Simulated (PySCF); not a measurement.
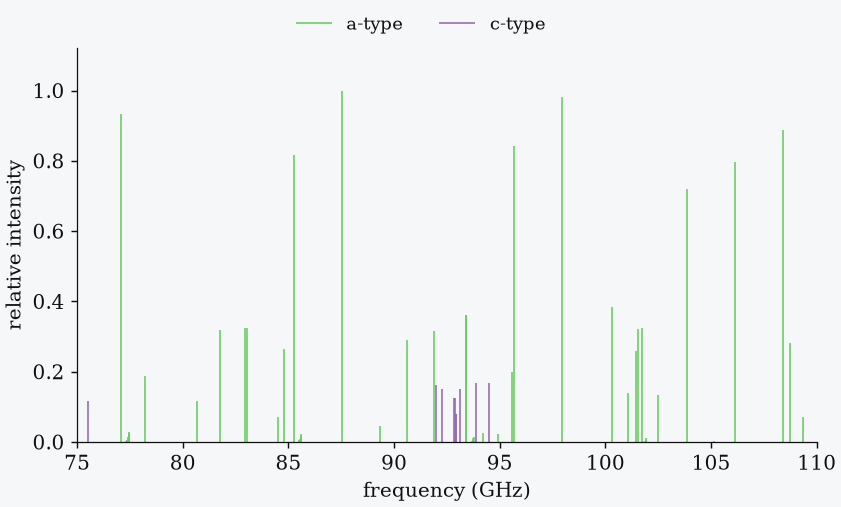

C₂H₄F₂, SMILES CC(F)F. Simulated rotational absorption lines between 75 and 110 GHz at 12 K: rigid rotor with the equilibrium constants and dipole of one optimised conformer (PBE0-D3(BJ)/def2-SVP, PySCF 2.14.0), commonest isotopes; no centrifugal distortion, hyperfine structure, internal rotation or nuclear-spin weights; lines within 1 MHz of each other are summed. Lines of different type are drawn apart.

What are the rotational constants, and what kind of rotor is it?

Answer. Rotational constants A, B, C = 9.557, 9.046, 5.216 GHz; Ray's κ = 0.76, an asymmetric top on the oblate side.

Which dipole components drive the lines?

Answer.
|μa|, |μb|, |μc| = 1.84, 0.02, 0.95 D; a-type lines carry 90 % of the intensity in this range.

Note: coarse grid, loose stop and no frequency check, small forces are noise and the end may be a saddle.

Run time: the PBE0-D3(BJ)/def2-SVP geometry optimisation behind this (8 atoms in its input) needed 12 s (wall time) on one thread of Arm Neoverse V1, with a peak memory of 0.31 GiB. The host was shared with other jobs.
